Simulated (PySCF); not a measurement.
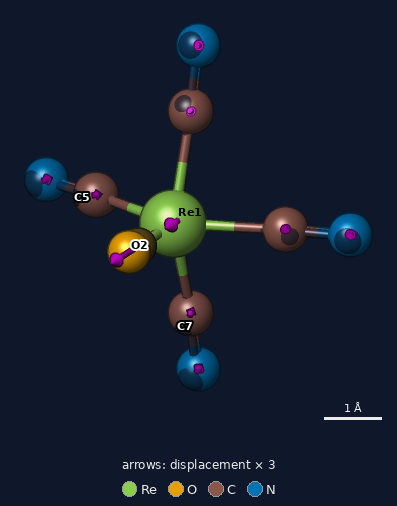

A relaxation of ReC₄N₄O (charge +1). The starting structure is drawn faded, the final one solid; purple arrows show the displacements, magnified 3 times. The two geometries are superimposed by the best rigid fit.

The picture is a ball-and-stick view, seen at a tilt.

Level of theory: PySCF, RKS BP86, Re def2-SVP with ECP60, O def2-SVP, C def2-SVP, N def2-SVP; non-relativistic Hamiltonian with scalar-relativistic core potentials; density fitting. (symmetry kept (C4v))

Atoms of which element are displaced furthest, and by how much?

Oxygen: up to 0.36 Å, against 0.16 Å for rhenium.

Describe the change and its energy.

The atom that moves furthest after the best rigid fit is the O atom (0.36 Å). Largest moves by element: O 0.36 Å, Re 0.16 Å, N 0.08 Å, C 0.07 Å. Among the contacts that change: O–Re 1.480 → 1.677 Å, C–N 1.170 → 1.192 Å, C–Re 2.014 → 2.032 Å. Bond angles that change, for instance: C–Re–C 153.7° → 141.3°, O–Re–C 103.1° → 109.4°, Re–C–N 180.0° → 174.7°. The energy falls by 186.6 kJ/mol in 11 geometry steps. The largest force component goes from 19 to 0.0076 eV/Å. The forces were under the threshold at step 7 (counted from 0), but the run went on from there.

The PySCF run behind this (10 atoms in its input) needed 70 s on 4 threads of Arm Neoverse V1. The host was shared, so the time is rough.
